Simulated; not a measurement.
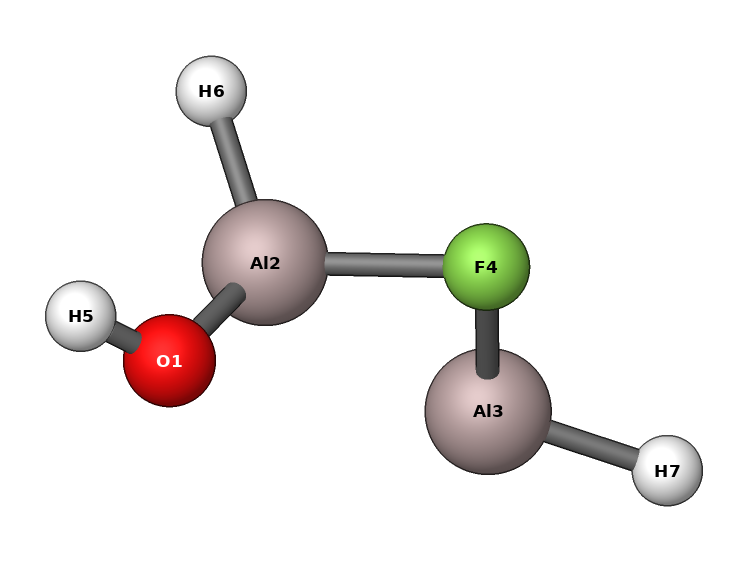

The questions are on Mulliken charges. The computed structure is the end point of a PBE0-D4/def2-TZVP optimisation. No frequency run is at hand to confirm it as a minimum. Level of theory: RKS PBE0-D4/def2-TZVP.

Question: Which atom carries the highest charge (most positive or least negative)?

Answer: Al2 (0.49 e).

Question: And the lowest?

Answer: O1 (−0.55 e).

List the Mulliken charges.

```
atom  value (e)
  O1      −0.55
 Al2       0.49
 Al3       0.24
  F4      −0.29
  H5       0.31
  H6      −0.11
  H7      −0.09
```

Mulliken values depend strongly on the basis set and can even reverse the polarity of a bond.

Timing: the PBE0-D4/def2-TZVP run behind this (7 atoms in its input) took 74 s on 2 threads of AMD EPYC 7571. The host was shared with other jobs. The program was a development build.
